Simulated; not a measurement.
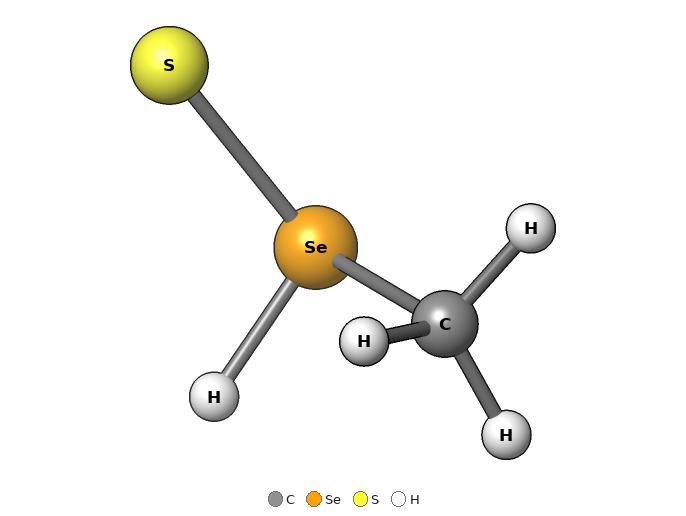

Ball-and-stick drawing of a structure. Every bond is drawn as one stick, whatever its order.

Computed geometry: PBE0-D4/def2-TZVP optimisation. No frequency run is at hand to confirm it as a minimum.

> Give the formula.

CH₄SSe, 7 atoms: 1 carbon, 4 hydrogen, 1 sulfur and 1 selenium.

> Count the bonded pairs by element.

3 C–H, 1 C–Se, 1 S–Se, 1 Se–H. Sticks follow a distance rule.

> How many atoms are distinct by symmetry?

7: 1 C, 1 Se, 1 S, 1 H, 1 H, 1 H, 1 H.

> What is the point group of this geometry?

C1.

The parts below concern this one geometry. Atoms keep their numbers from picture to picture.

Shape

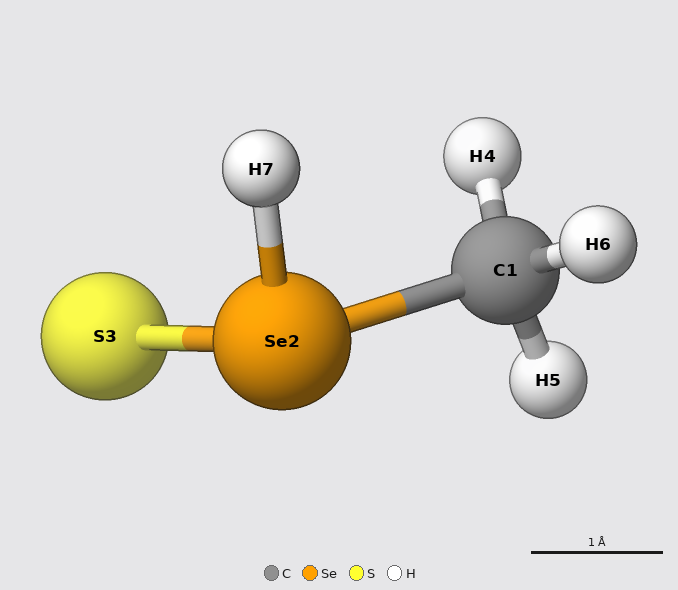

Numbered structure. No frequency run is at hand to confirm it as a minimum.

Give these bond angles: Se2–C1–H4, Se2–C1–H5, Se2–C1–H6, H4–C1–H5, H4–C1–H6, H5–C1–H6, C1–Se2–S3, C1–Se2–H7, S3–Se2–H7.

```tsv
angle	degrees
Se2–C1–H4	107.8
Se2–C1–H5	105.9
Se2–C1–H6	109.3
H4–C1–H5	110.4
H4–C1–H6	112.2
H5–C1–H6	111.0
C1–Se2–S3	105.2
C1–Se2–H7	91.8
S3–Se2–H7	105.4
```

Electronic properties

No frequency run is at hand to confirm it as a minimum. Level of theory: RKS PBE0-D4/def2-TZVPP.

> What is the dispersion correction?

−12.2 kJ/mol.

> What is the LUMO energy (Kohn–Sham orbital)?

−0.76 eV.

> What is the HOMO energy (Kohn–Sham orbital)?

−6.10 eV.

Dipole moment

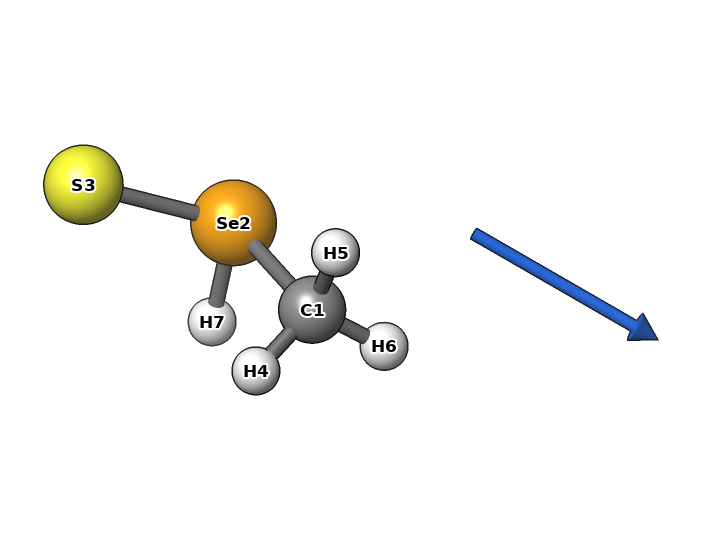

The arrow beside the molecule shows the direction of the dipole moment, from the negative to the positive end (its length means nothing). No frequency run is at hand to confirm it as a minimum. Level of theory: RKS PBE0-D4/def2-TZVP.

> How large is the dipole moment?

4.60 D; it points from the side of S3 to the side of H6 (the outermost atoms at the two ends).

Charges

The questions are on Mulliken charges. No frequency run is at hand to confirm it as a minimum. Level of theory: RKS PBE0-D4/def2-TZVP.

List the Mulliken charges.

```csv
atom,value (e)
C1,−0.40
Se2,0.29
S3,−0.47
H4,0.17
H5,0.16
H6,0.14
H7,0.11
```

Mulliken values depend strongly on the basis set and can even reverse the polarity of a bond.

Wall-clock times with 7 atoms in the input: PBE0-D4/def2-TZVPP, 3.3 s; PBE0-D4/def2-TZVP, 23 s. They ran on 2 threads of Arm Neoverse V1. Launch command: `dft run in.yaml --threads 2 --pin off --events-out ev --progress --plain --max-ram 4352MiB`. Each time covers all that its run computed. The hosts were shared with other jobs. The program was a development build.
